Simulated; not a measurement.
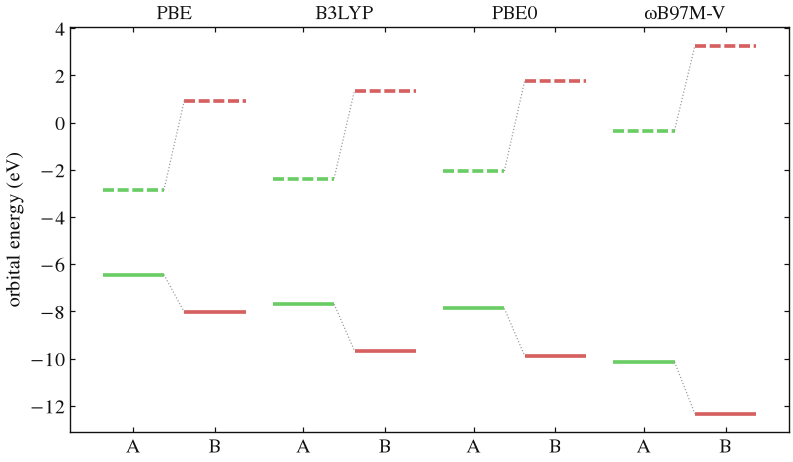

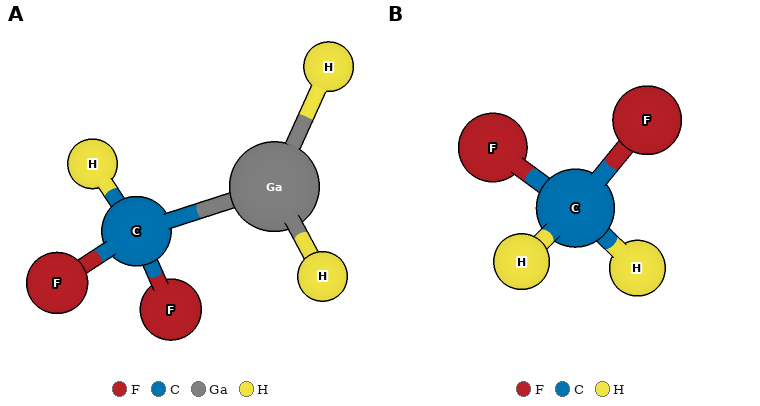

One change: A, CH₃F₂Ga (SMILES F[CH](F)[GaH2]), becomes B, CH₂F₂ (SMILES FCF). GaH₂ on C is replaced by H. HOMO (solid) and LUMO (dashed) computed in def2-TZVPP at PBE0-D4/def2-TZVP geometries, both minima by their frequencies, gas phase. Empty levels above zero depend strongly on the basis.

### What does the change do to HOMO and LUMO?

PBE: the HOMO falls by 1.59 eV, the LUMO rises by 3.80 eV, and the separation goes from 3.57 to 8.97 eV. B3LYP: the HOMO falls by 1.98 eV, the LUMO rises by 3.73 eV, and the separation goes from 5.32 to 11.03 eV. PBE0: the HOMO falls by 2.01 eV, the LUMO rises by 3.83 eV, and the separation goes from 5.82 to 11.66 eV. ωB97M-V: the HOMO falls by 2.20 eV, the LUMO rises by 3.60 eV, and the separation goes from 9.80 to 15.60 eV.

### Do the functionals agree on the effect?

They agree on the direction for both levels; the HOMO shift lies between −2.20 and −1.59 eV and the LUMO shift between 3.60 and 3.83 eV, while the separations themselves differ by up to 6.6 eV between functionals.
